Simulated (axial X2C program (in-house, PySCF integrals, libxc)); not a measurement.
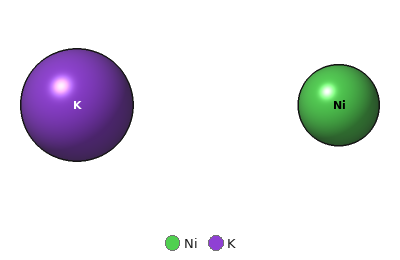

**Figure 1.** The molecule at the reference distance of 3.438 Å.

## Relativistic diatomic calculation for NiK⁺

System: NiK⁺, single determinant with M_S = 1 and |Λ| = 1 (not the lowest found).
Method: PBE0, spin-free X2C-1e, Ni dyall-v3z, K dyall-v3z (cores contracted) (axial X2C program (in-house, PySCF integrals, libxc)).

### The input
```
{"zs": [28, 19], "q": 1, "bas": ["dyall-v3z", "dyall-v3z"], "levels": ["PBE0", "HF", "PBE50", "BLYP"], "cc": false, "r0": 3.06, "npts": 10, "nst": 2, "ntry": 6}
```

The line is the task of a batch: nuclear charges, charge, bases, the levels to run, a first guess of the distance and further settings. This report covers PBE0 without spin-orbit coupling. The log is that of the reference distance 3.438 Å, started from orbitals converged before.

Hardware: 1 CPU thread, shared host.

The run was one of a batch that the task file lists, launched with:
```bash
python <driver script> task.json out
```

### Log
```
spin-free X2C-1e  PBE0
basis functions 186  fitting functions 964  grid points 5806
iter        total energy     max residual
   1      -2122.279638524     2.51e-05
   2      -2122.279638515     6.38e-05
   3      -2122.279638527     3.90e-06
   4      -2122.279638528     2.65e-06
converged
one-electron -3096.36435423  Coulomb 989.30491678  exact exchange -23.79812984  xc functional -73.30755007  nuclear repulsion 81.88547883
```

### The points of the curve

| R (Å) | E (hartree) | dipole (D; origin at the first atom, positive when the second is positive) | highest filled (eV) | lowest empty (eV) |
| --- | --- | --- | --- | --- |
| 3.129 | −2122.277549 | 12.30 | −10.10 | −7.22 |
| 3.232 | −2122.278620 | 12.77 | −10.01 | −7.14 |
| 3.335 | −2122.279287 | 13.24 | −9.91 | −7.06 |
| 3.438 | −2122.279639 | 13.73 | −9.81 | −6.98 |
| 3.558 | −2122.279739 | 14.32 | −9.69 | −6.89 |
| 3.679 | −2122.279598 | 14.92 | −9.58 | −6.79 |
| 3.833 | −2122.279167 | 15.71 | −9.43 | −6.67 |
| 4.022 | −2122.278411 | 16.71 | −9.26 | −6.52 |
| 4.298 | −2122.277127 | 18.19 | −9.01 | −6.31 |

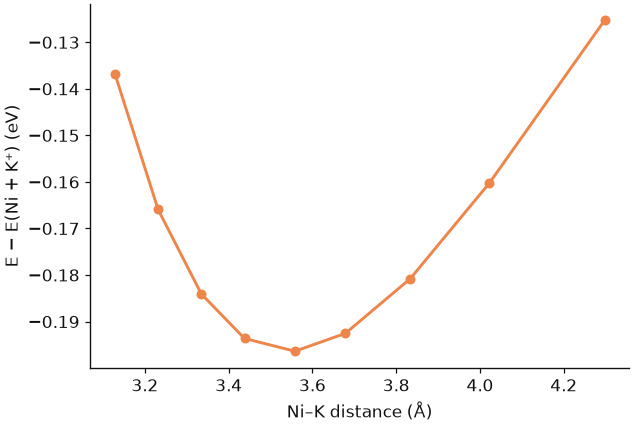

**Figure 2.** Energy at 9 bond lengths, for one set of occupations held fixed; the line joins the points. A polynomial of degree 6 through 9 points gives rₑ = 3.542 Å, ωₑ = 74.59 cm⁻¹, ωₑxₑ = 0.59 cm⁻¹ and Bₑ = 0.05767 cm⁻¹. The minimum lies 0.20 eV below Ni + K⁺, each computed as one determinant at the same level.

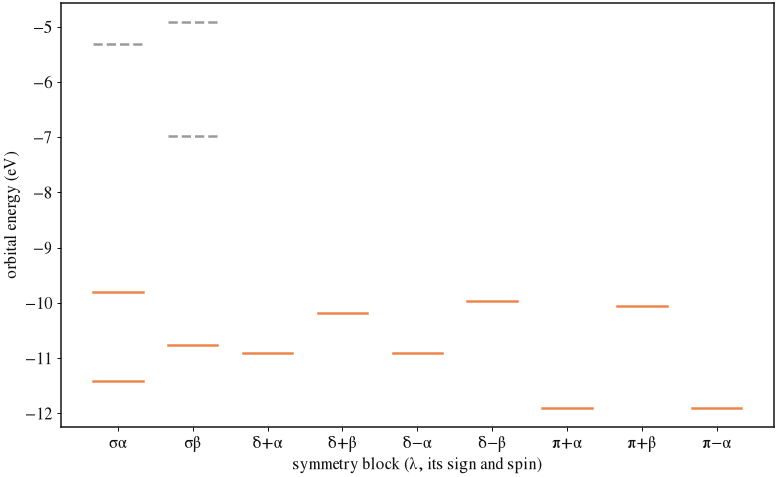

**Figure 3.** Orbital energies near the frontier at 3.44 Å, filled (solid) and empty (dashed); a label such as π−α means λ = −1 and α spin. The highest filled orbital (σα; 69 % Ni s, 12 % K p) lies at −9.81 eV, the lowest empty one (σβ; 64 % Ni s, 18 % K s) at −6.98 eV.

### Summary

- outcome: converged
- bond length rₑ: 3.542 Å
- ωₑ: 74.59 cm⁻¹
- energy at the minimum: −2122.27974 hartree
- depth below the fragments: 0.20 eV
- largest ⟨S²⟩ along the curve: 2.00
- wall time: 6.3 s

### Remarks

Limits: 9 of the 10 points asked for were kept.
